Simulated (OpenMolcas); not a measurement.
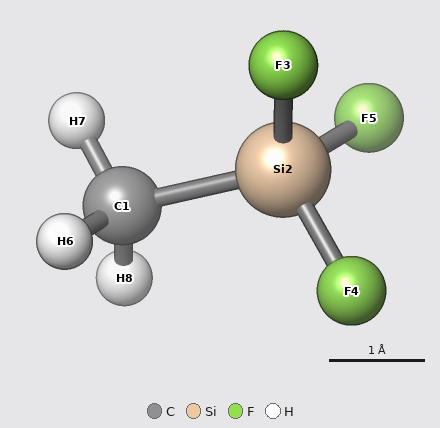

*The structure (ball-and-stick view, seen at a tilt; atoms are numbered from 1 in the order of the input).*

Bond lengths as drawn: C–H 1.09 Å, C–Si 1.83 Å and F–Si 1.58 Å.

## CH₃F₃Si: excited-state calculation (part 1 of 4)

System: CH₃F₃Si, SMILES C[Si](F)(F)F.
Method: CASSCF/ANO-S-VDZP (OpenMolcas 26.06).

The geometry comes from this level: PBE0-D4/def2-TZVP.

### Input
```
* CH3F3Si CASSCF

&gateway
 coord = input.xyz
 basis = ANO-S-MB
 group = NoSym

&seward

&rasscf
 fileorb = $CurrDir/step1.ScfOrb
 spin = 1
 nactel = 2 0 0
 inactive = 24
 ras2 = 2
 ciroot = 3 3 1
 orblisting = Nothing
>>> COPY $Project.RunFile RUNFIL1
>>> COPY $Project.RasOrb INPORB

&gateway
 coord = input.xyz
 basis = ANO-S-VDZP
 group = NoSym
 ricd

&seward
>>> COPY $Project.RunFile RUNFIL2

&expbas

&rasscf
 fileorb = $Project.ExpOrb
 spin = 1
 nactel = 2 0 0
 inactive = 24
 ras2 = 2
 ciroot = 3 3 1
 orblisting = Nothing
 orbappear = Compact
```

### File input.xyz
```
8

C     -0.805300    -0.182700     0.524000
Si     0.702800     0.141500    -0.456400
F      1.973400    -0.547200     0.179200
F      0.569400    -0.403000    -1.932400
F      1.014000     1.686000    -0.557800
H     -1.002200    -1.255200     0.579500
H     -0.690300     0.199900     1.540100
H     -1.669800     0.303700     0.067900
```

Run on 1 thread of Intel Xeon (Sapphire Rapids), 64 GiB of memory available, shared host.

Command:
```bash
export MOLCAS_MEM=1860
pymolcas step2.inp > step2.log
```

### Output
```
--- Start Module: gateway ---

                                              &GATEWAY

                       available to each process: 1.9 GB of memory, 1 thread

++    Symmetry information:
      ---------------------

                    Character Table for C1

                             E
                    a        1  x, y, xy, Rz, z, xz, Ry, yz, Rx, I
--

++    Basis set information:
      ----------------------

      Basis set label: C.ANO-S...2S1P.

      Electronic valence basis set:
      ------------------
      Associated Effective Charge   6.000000 au
      Associated Actual Charge      6.000000 au
      Nuclear Model: Point charge

      Shell  nPrim  nBasis  Cartesian Spherical Contaminant
         s      10       2        X
         p       6       1        X

      Basis set label: SI.ANO-S...3S2P.

      Electronic valence basis set:
      ------------------
      Associated Effective Charge  14.000000 au
      Associated Actual Charge     14.000000 au
      Nuclear Model: Point charge

      Shell  nPrim  nBasis  Cartesian Spherical Contaminant
         s      13       3        X
         p      10       2        X

      Basis set label: F.ANO-S...2S1P.

      Electronic valence basis set:
      ------------------
      Associated Effective Charge   9.000000 au
      Associated Actual Charge      9.000000 au
      Nuclear Model: Point charge

      Shell  nPrim  nBasis  Cartesian Spherical Contaminant
         s      10       2        X
         p       6       1        X

      Basis set label: H.ANO-S...1S.

      Electronic valence basis set:
      ------------------
      Associated Effective Charge   1.000000 au
      Associated Actual Charge      1.000000 au
      Nuclear Model: Point charge

      Shell  nPrim  nBasis  Cartesian Spherical Contaminant
         s       7       1        X
--

++    Molecular structure info:
      -------------------------

                    ************************************************
                    **** Cartesian Coordinates / bohr, angstrom ****
                    ************************************************

     Center  Label                x              y              z                     x              y              z
        1      C1              -1.521796      -0.345253       0.990216             -0.805300      -0.182700       0.524000
        2      SI2              1.328100       0.267396      -0.862471              0.702800       0.141500      -0.456400
        3      F3               3.729186      -1.034058       0.338639              1.973400      -0.547200       0.179200
        4      F4               1.076010      -0.761560      -3.651707              0.569400      -0.403000      -1.932400
        5      F5               1.916182       3.186078      -1.054089              1.014000       1.686000      -0.557800
        6      H6              -1.893884      -2.371984       1.095096             -1.002200      -1.255200       0.579500
        7      H7              -1.304478       0.377756       2.910367             -0.690300       0.199900       1.540100
        8      H8              -3.155465       0.573910       0.128312             -1.669800       0.303700       0.067900

                    ***************************************
                    *    InterNuclear Distances / bohr    *
                    ***************************************

               1 C1            2 SI2           3 F3            4 F4            5 F5            6 H6
    1 C1       0.000000
    2 SI2      3.453939        0.000000
    3 F3       5.335899        2.983565        0.000000
    4 F4       5.335669        2.983645        4.799631        0.000000
    5 F5       5.335652        2.983499        4.799607        4.799724        0.000000
    6 H6       2.063271        4.602127        5.829338        5.826309        7.073023        0.000000
    7 H7       2.063237        4.601842        5.826214        7.072876        5.828914        3.347190
    8 H8       2.063156        4.601951        7.073062        5.829014        5.826071        3.347320

               7 H7            8 H8
    7 H7       0.000000
    8 H8       3.347306        0.000000

                    *******************************************
                    *    InterNuclear Distances / angstrom    *
                    *******************************************

               1 C1            2 SI2           3 F3            4 F4            5 F5            6 H6
    1 C1       0.000000
    2 SI2      1.827746        0.000000
    3 F3       2.823636        1.578835        0.000000
    4 F4       2.823514        1.578877        2.539855        0.000000
    5 F5       2.823506        1.578799        2.539842        2.539905        0.000000
    6 H6       1.091836        2.435341        3.084753        3.083150        3.742883        0.000000
    7 H7       1.091818        2.435190        3.083100        3.742805        3.084529        1.771257
    8 H8       1.091775        2.435247        3.742903        3.084581        3.083024        1.771325

               7 H7            8 H8
    7 H7       0.000000
    8 H8       1.771318        0.000000

                    **************************************
                    *    Valence Bond Angles / degree    *
                    **************************************
                          Atom centers                 Phi
                      6 H6       1 C1       7 H7       108.42
                      6 H6       1 C1       8 H8       108.42
                      7 H7       1 C1       8 H8       108.43
                      3 F3       2 SI2      4 F4       107.09
                      3 F3       2 SI2      5 F5       107.10
                      4 F4       2 SI2      5 F5       107.10
--

            Nuclear Potential Energy            263.83440347 au

--- Stop Module: gateway /rc=_RC_ALL_IS_WELL_ ---

--- Start Module: seward ---

                                              &SEWARD

                       available to each process: 1.9 GB of memory, 1 thread

               SEWARD will generate:
                  Multipole Moment integrals up to order  2
                  Kinetic Energy integrals
                  Nuclear Attraction integrals (point charge)
                  One-Electron Hamiltonian integrals
                  Velocity integrals
                  Orbital angular momentum around (  1.4019   0.2832  -0.9105 )
                  Velocity quadrupole around (  1.4019   0.2832  -0.9105 )
                  Two-Electron Repulsion integrals

                   Integrals are discarded if absolute value <: 1.00E-14
                   Integral cutoff threshold is set to       <: 1.00E-16

            Nuclear Potential Energy            263.83440347 au

      Basis set specifications :
      Symmetry species         a
      Basis functions           32

--- Stop Module: seward /rc=_RC_ALL_IS_WELL_ ---
--- Module seward spent 1 second ---

--- Start Module: rasscf ---

                                              &RASSCF

                       available to each process: 1.9 GB of memory, 1 thread

      Header of the ONEINT file:
      --------------------------

      OrdInt status: non-squared

      Cartesian coordinates in angstrom:
      -----------------------------------------------------
      No.  Label        X            Y            Z
      -----------------------------------------------------
       1   C1        -0.80530000  -0.18270000   0.52400000
       2   SI2        0.70280000   0.14150000  -0.45640000
       3   F3         1.97340000  -0.54720000   0.17920000
       4   F4         0.56940000  -0.40300000  -1.93240000
       5   F5         1.01400000   1.68600000  -0.55780000
       6   H6        -1.00220000  -1.25520000   0.57950000
       7   H7        -0.69030000   0.19990000   1.54010000
       8   H8        -1.66980000   0.30370000   0.06790000
      -----------------------------------------------------
      Nuclear repulsion energy =  263.83440347

++    Wave function specifications:
      -----------------------------

      Number of closed shell electrons          48
      Number of electrons in active shells       2
      Max number of holes in RAS1 space          0
      Max nr of electrons in RAS3 space          0
      Number of inactive orbitals               24
      Number of active orbitals                  2
      Number of secondary orbitals               6
      Spin quantum number                      0.0
      State symmetry                             1
--

++    Orbital specifications:
      -----------------------

      Symmetry species                           1
                                                 a
      Frozen orbitals                            0
      Inactive orbitals                         24
      Active orbitals                            2
      RAS1 orbitals                              0
      RAS2 orbitals                              2
      RAS3 orbitals                              0
      Secondary orbitals                         6
      Deleted orbitals                           0
      Number of basis functions                 32
--

++    CI expansion specifications:
      ----------------------------

      Number of CSFs                             3
      Number of spin combinations                3
      Number of determinants                     4
      Number of root(s) required                 3
      Root chosen for geometry opt.              3
      CI roots used                              1     2     3
      weights                                0.333 0.333 0.333
      highest root included in the CI            3
      max. size of the explicit Hamiltonian      3
--

++    Optimization specifications:
      ----------------------------

      RASSCF algorithm: Conventional
      Maximum number of macro iterations       200
      Maximum number of SX iterations          100
      Threshold for RASSCF energy            1.000E-08
      Threshold for max MO rotation          1.000E-01
      Threshold for max BLB element          1.000E-04
      Level shift parameter                  5.000E-01
      Make Quasi-Newton update
--

      The MO-coefficients are taken from the file:
      step1.ScfOrb
      Title: SCF orbitals

      Total molecular charge    0.00

      ************************************************************************************************************************
      *                                            Wave function control section                                             *
      ************************************************************************************************************************

                                         RASSCF iterations: Energy and convergence statistics
                                         ----------------------------------------------------

          iter iter root      energy       change     param      element    value   shift minimum  type update hh:mm:ss
 Nr of preliminary CI iterations:   1
        1   1    6    0  -626.11534796    0.00E+00   4.74E-02   13  29 1  4.59E-02*  0.18   0.00    SX    NO    0:00:00
        2   1    5    0  -626.12597794   -1.06E-02* -2.22E-02   15  25 1 -1.70E-02*  0.16   0.00    SX    NO    0:00:00
        3   1    5    0  -626.12801678   -2.04E-03*  1.45E-02   15  25 1 -1.11E-02*  0.16   0.00    SX    NO    0:00:00
        4   1    5    0  -626.12866576   -6.49E-04*  8.94E-03   15  25 1 -6.88E-03*  0.16   0.00    SX    NO    0:00:00
        5   1    5    0  -626.12893384   -2.68E-04*  1.29E-02   15  25 1 -4.61E-03*  0.16   2.50    LS   YES    0:00:00
        6   1    4    0  -626.12913618   -2.02E-04* -7.70E-03   14  25 1  3.95E-03*  0.16   1.42    QN   YES    0:00:00
        7   1    4    0  -626.12920368   -6.75E-05* -7.93E-03   14  25 1  2.97E-03*  0.16   1.50    QN   YES    0:00:00
        8   1    4    0  -626.12923518   -3.15E-05*  4.31E-03   14  25 1  1.25E-03*  0.16   1.47    QN   YES    0:00:00
        9   1    4    0  -626.12924511   -9.93E-06* -1.65E-03   15  25 1  7.63E-04*  0.16   1.32    QN   YES    0:00:00
       10   1    4    0  -626.12924805   -2.94E-06* -2.84E-03   26  29 1 -5.74E-04*  0.16   1.99    QN   YES    0:00:00
       11   1    4    0  -626.12925181   -3.76E-06*  4.71E-03   26  29 1 -6.92E-04*  0.16   2.11    QN   YES    0:00:00
       12   1    4    0  -626.12925714   -5.32E-06* -6.99E-03   26  29 1 -6.68E-04*  0.16   1.98    QN   YES    0:00:00
       13   1    4    0  -626.12926285   -5.72E-06* -5.51E-03   26  32 1 -5.56E-04*  0.16   1.70    QN   YES    0:00:00
       14   1    4    0  -626.12926635   -3.50E-06* -1.67E-03   26  32 1 -4.49E-04*  0.16   1.47    QN   YES    0:00:00
       15   1    4    0  -626.12926746   -1.11E-06* -4.86E-04   26  32 1 -2.43E-04*  0.16   1.33    QN   YES    0:00:00
       16   1    4    0  -626.12926769   -2.25E-07*  2.65E-04   26  32 1 -1.10E-04*  0.16   1.39    QN   YES    0:00:00
       17   1    4    0  -626.12926775   -6.40E-08*  1.46E-04   26  32 1 -3.88E-05   0.16   1.47    QN   YES    0:00:00
       18   1    3    0  -626.12926777   -2.02E-08*  9.26E-05   22  27 1  2.37E-05   0.16   1.33    QN   YES    0:00:00
       19   1    3    0  -626.12926777   -3.95E-09   3.78E-05   26  27 1 -1.10E-05   0.16   1.37    QN   YES    0:00:00
      Convergence after 19 iterations
       20   1    3    0  -626.12926777   -1.36E-09   3.78E-05   26  27 1 -1.11E-05   0.16   1.37    QN   YES    0:00:00

      ************************************************************************************************************************
                                                      Wave function printout:
                       occupation of active orbitals, and spin coupling of open shells (u,d: Spin up or down)
      ************************************************************************************************************************

      Note: transformation to natural orbitals
      has been made, which may change the order of the CSFs.

      printout of CI-coefficients larger than  0.05 for root  1
      energy=    -626.664432
      conf/sym  11     Coeff  Weight
             1  20   0.72232 0.52175
             2  ud  -0.65081 0.42356
             3  02   0.23386 0.05469

      printout of CI-coefficients larger than  0.05 for root  2
      energy=    -626.118406
      conf/sym  11     Coeff  Weight
             1  20  -0.63960 0.40909
             2  ud  -0.50011 0.25011
             3  02   0.58378 0.34080

      printout of CI-coefficients larger than  0.05 for root  3
      energy=    -625.604965
      conf/sym  11     Coeff  Weight
             1  20   0.26298 0.06916
             2  ud   0.57125 0.32633
             3  02   0.77750 0.60451

      Natural orbitals and occupation numbers for root  1
      sym 1:   1.996319   0.003681

      Natural orbitals and occupation numbers for root  2
      sym 1:   1.078884   0.921116

      Natural orbitals and occupation numbers for root  3
      sym 1:   0.003418   1.996582

      ************************************************************************************************************************
      *                                                    Final results                                                     *
      ************************************************************************************************************************

++    Final optimization conditions:
      ------------------------------

      Average CI energy                            -626.12926777
      RASSCF energy for state  3                   -625.60496529
      Super-CI energy                                -0.00000000
      RASSCF energy change                           -0.00000000
      Max change in MO coefficients               4.615E-05
      Max non-diagonal density matrix element     3.780E-05
      Maximum BLB matrix element                 -1.113E-05
      (orbital pair  26,  27 in symmetry   1)
      Norm of electronic gradient            9.419E-02
--

      Final state energy(ies):
      ------------------------

::    RASSCF root number  1 Total energy:   -626.66443231
::    RASSCF root number  2 Total energy:   -626.11840572
::    RASSCF root number  3 Total energy:   -625.60496529
      Von Neumann Entropy (Root   1) =  0.01937

      Mulliken population analysis for root number:  1
      -----------------------------------------------

++    Molecular charges:
      ------------------

      Mulliken charges per centre
      ---------------------------

                C1      SI2     F3      F4      F5      H6      H7      H8
      Total    7.1743 11.6084  9.6431  9.6430  9.6431  0.7627  0.7627  0.7627

      N-E     -1.1743  2.3916 -0.6431 -0.6430 -0.6431  0.2373  0.2373  0.2373

      Total electronic charge=   50.000000
```

The OpenMolcas run behind this (8 atoms in its input) needed 11 s of wall time on one thread of Intel Xeon Platinum 8488C (Sapphire Rapids). The machine was shared with other jobs.
